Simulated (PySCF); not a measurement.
## Single-point calculation, with input and output: C$_{3}$H$_{7}$F

C$_{3}$H$_{7}$F, multiplicity 3, computed with RPA (PBE)/6-31G*, UKS (PySCF 2.14.0).

The geometry is that of the parent species in another charge or spin state. The geometry comes from this level: PBE0-D4/def2-TZVP.

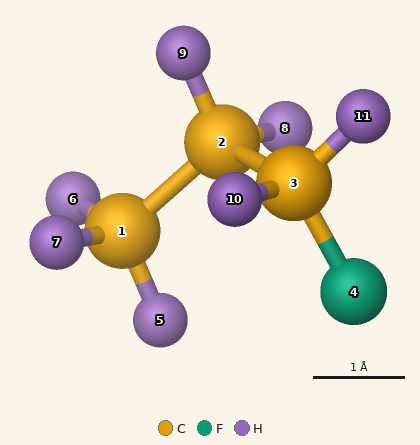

Figure 1. The structure (ball-and-stick view, seen at a tilt; atoms are numbered from 1 in the order of the input).

The input (calc.py):
```python
from pyscf import gto, dft
from pyscf.gw.urpa import URPA

mol = gto.Mole()
mol.atom = '''
C     -0.547321     2.353503    -0.290886
C      0.891365    -0.084830    -0.761767
C      0.015930    -2.237398     0.884637
F     -2.490149    -2.814369     0.377152
H     -2.564604     2.093401    -0.632907
H      0.118372     3.863658    -1.528845
H     -0.314583     2.988942     1.661882
H      0.714921    -0.655376    -2.742427
H      2.913013     0.187555    -0.403967
H      0.138290    -1.745899     2.892245
H      1.124765    -3.949206     0.544903
'''
mol.max_memory = 1860
mol.basis = '6-31g*'
mol.charge = 0
mol.unit = 'bohr'
mol.spin = 2
mol.verbose = 3
mol.build()

mf = dft.UKS(mol, xc='pbe')
mf.conv_tol = 1e-10
mf.grids.level = 5
mf.kernel()
if not mf.converged:
    mf = mf.newton().run(mf.mo_coeff, mf.mo_occ)

rpa = URPA(mf, frozen=4)
rpa.kernel()
e_exx = mf.to_hf().energy_tot(mf.make_rdm1())
etot = e_exx + rpa.e_corr
print(f'total energy: {etot:.8f} hartree')
```

Hardware: 1 thread of Arm Neoverse V1, 24 GiB of memory available, shared host.

Command:
```bash
OMP_NUM_THREADS=1 python calc.py
```

The program's output:
```
WARN: HOMO 0.0186754629702346 >= LUMO -0.359047441677561

WARN: HOMO 0.0626309219133381 >= LUMO -0.176543665239449

WARN: HOMO 0.054889177616626 >= LUMO -0.269910774509142

WARN: HOMO 0.0534026240682617 >= LUMO -0.266037741733708

WARN: HOMO 0.0385566249701932 >= LUMO -0.291318538949654

WARN: HOMO 0.0468201392536969 >= LUMO -0.285120555771248

WARN: HOMO 0.0462011180486419 >= LUMO -0.28467178179559

WARN: HOMO 0.0431466409286405 >= LUMO -0.289098558921107

WARN: HOMO 0.0431954444473006 >= LUMO -0.289057379364654

WARN: HOMO 0.0440517636230737 >= LUMO -0.287595631181842

WARN: HOMO 0.0432324032317473 >= LUMO -0.288435427618212

WARN: HOMO 0.0430059463299961 >= LUMO -0.288378251942156

WARN: HOMO 0.0427453963887654 >= LUMO -0.289034131849768

WARN: HOMO 0.042672393796126 >= LUMO -0.288597081137052

WARN: HOMO 0.0423272934293322 >= LUMO -0.288847084870799

WARN: HOMO 0.042300431000347 >= LUMO -0.288902411574871

WARN: HOMO 0.0423411532420381 >= LUMO -0.288803049480503

WARN: HOMO 0.0422756133915527 >= LUMO -0.288956030852002

WARN: HOMO 0.0421616453115425 >= LUMO -0.289040502523759

WARN: HOMO 0.0422047814134681 >= LUMO -0.288968420506862

WARN: HOMO 0.0421448752616422 >= LUMO -0.288968082537895

WARN: HOMO 0.04212571859272 >= LUMO -0.288978901567188

WARN: HOMO 0.041996875297706 >= LUMO -0.288975291230719

WARN: HOMO 0.0419526938448516 >= LUMO -0.28899788786451

WARN: HOMO 0.0419595466299731 >= LUMO -0.28897463476986

WARN: HOMO 0.0419600377404445 >= LUMO -0.288984180540666

WARN: HOMO 0.0419500725481785 >= LUMO -0.288980742261698

WARN: HOMO 0.0419509525777939 >= LUMO -0.288981339361035

WARN: HOMO 0.0419506564581407 >= LUMO -0.288981427257999

WARN: HOMO 0.0419502194420103 >= LUMO -0.288981907948985

SCF not converged.
SCF energy = -217.754289855627 after 50 cycles  <S^2> = 2.0019493  2S+1 = 3.0012992

WARN: HOMO 0.0419538436254252 >= LUMO -0.288977101742074

WARN: HOMO 0.04195041782778808 > LUMO -0.2889817508983229 was found in the canonicalized orbitals.

converged SCF energy = -217.754289857088  <S^2> = 2.0019492  2S+1 = 3.0012992
E(URPA) = -217.607216823956  E_corr = -0.962578112746408  E_hf = -216.64463871121
total energy: -217.60397176 hartree
```

Results in brief:

- outcome: converged
- total energy: −217.603972 hartree
- SCF energy: −217.754290 hartree
- correlation energy: −0.962578 hartree
- basis functions: 70
- ⟨S²⟩: 2.002
- wall time: 2 min
- peak memory: 0.7 GiB
